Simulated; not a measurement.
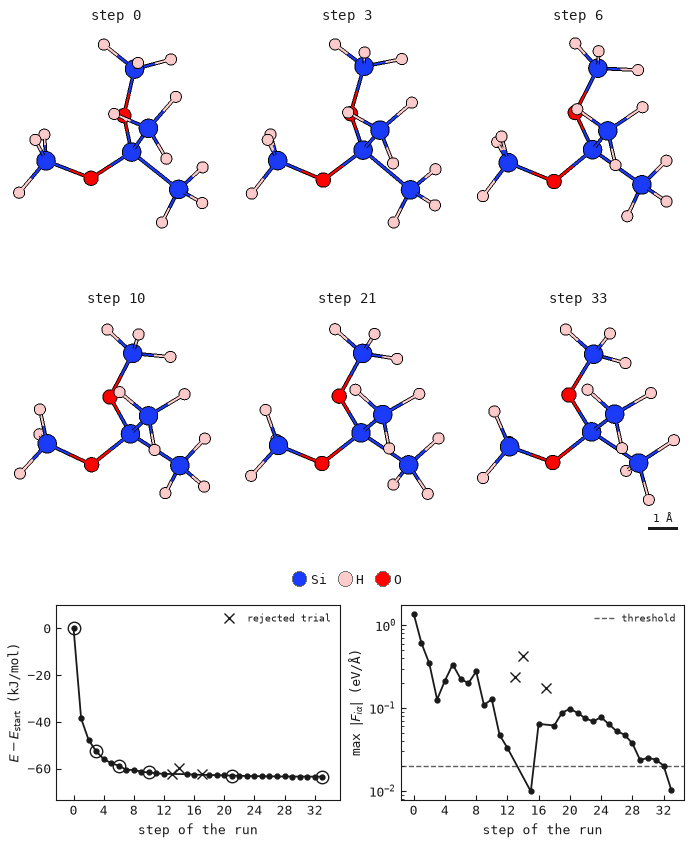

Frames of a relaxation of Si5H12O2, marked on the history of the run. Style: ball-and-stick. Shown face on.

The run prepares the start of a later molecular dynamics calculation, from a guessed geometry.

Level of theory: RKS BLYP/STO-3G.

The input:
```yaml
crystal:
  periodic: [false, false, false]
  atoms:
    - { symbol: Si, position_ang: [0.0, 0.0, 0.0] }
    - { symbol: Si, position_ang: [0.0, 0.0, 2.22] }
    - { symbol: H, position_ang: [-1.3148, -0.4067, 2.7074] }
    - { symbol: H, position_ang: [1.0096, -0.9353, 2.7074] }
    - { symbol: H, position_ang: [0.3052, 1.342, 2.7074] }
    - { symbol: O, position_ang: [1.5842, 0.0, -0.5594] }
    - { symbol: Si, position_ang: [2.4906, -1.3762, -0.8866] }
    - { symbol: H, position_ang: [1.6598, -2.3521, -1.5857] }
    - { symbol: H, position_ang: [3.6318, -1.0202, -1.7249] }
    - { symbol: H, position_ang: [2.9691, -1.9538, 0.366] }
    - { symbol: Si, position_ang: [-1.0456, 1.8115, -0.7393] }
    - { symbol: H, position_ang: [-2.4302, 1.478, -1.0607] }
    - { symbol: H, position_ang: [-1.0215, 2.8436, 0.2931] }
    - { symbol: H, position_ang: [-0.3743, 2.3069, -1.9374] }
    - { symbol: O, position_ang: [-0.7913, -1.3709, -0.5594] }
    - { symbol: Si, position_ang: [-1.673, -2.4329, 0.3983] }
    - { symbol: H, position_ang: [-1.2634, -2.287, 1.792] }
    - { symbol: H, position_ang: [-3.0964, -2.1323, 0.2761] }
    - { symbol: H, position_ang: [-1.4264, -3.8036, -0.0398] }
basis:
  gaussian: { orbitals: STO-3G }
hamiltonian:
  xc: blyp
relax:
  f_tol: 0.02
  max_steps: 40
```

Command:
```bash
dft run input.yaml --threads 2 --pin off --max-ram 3072MiB --backend cpu --events-out ev --progress --plain --runs-dir out
```

Question: Describe the path.

Answer: The largest move after the best rigid fit is that of H14, 1.44 Å. By element the largest moves are H 1.44 Å, O 0.82 Å, Si 0.48 Å. Some distances before and after: Si1–Si11 2.218 → 2.316 Å, Si1–O15 1.679 → 1.726 Å, O15–Si16 1.680 → 1.717 Å. Bond angles that change, for instance: O6–Si1–O15 109.5° → 99.3°, Si1–O6–Si7 125.0° → 115.8°, O6–Si7–H9 109.5° → 103.1°. Among other motions, groups turn about Si1–O15 by about 50°, Si1–Si11 by about 45°, O15–Si16 by about 40°. After 30 accepted moves (33 points after the start) the energy has fallen by 63.4 kJ/mol. Largest force component: 1.4 eV/Å at the start, 0.01 eV/Å at the end. The line search rejected the trial steps at points 13, 14, 17 of the run, counted from 0. The forces were under the threshold at step 15 (counted from 0), but the run went on from there. From step 0 to 3: H3 moves most (0.47 Å), energy −52.6 kJ/mol. From step 3 to 6: H18 moves most (0.43 Å), energy −6.15 kJ/mol. From step 6 to 10: H10 moves most (0.56 Å), energy −2.90 kJ/mol. From step 10 to 21: H13 moves most (0.37 Å), energy −1.34 kJ/mol. From step 21 to 33: H14 moves most (0.51 Å), energy −0.44 kJ/mol.

Limits of the set-up: STO-3G is a minimal basis, so the numbers are rough.

The BLYP/STO-3G relaxation behind this (19 atoms in its input) needed 1.8 min on 2 threads of Intel Xeon Platinum 8375C (Ice Lake), with a peak memory of 0.17 GiB. The host was shared, and the program was a development build.
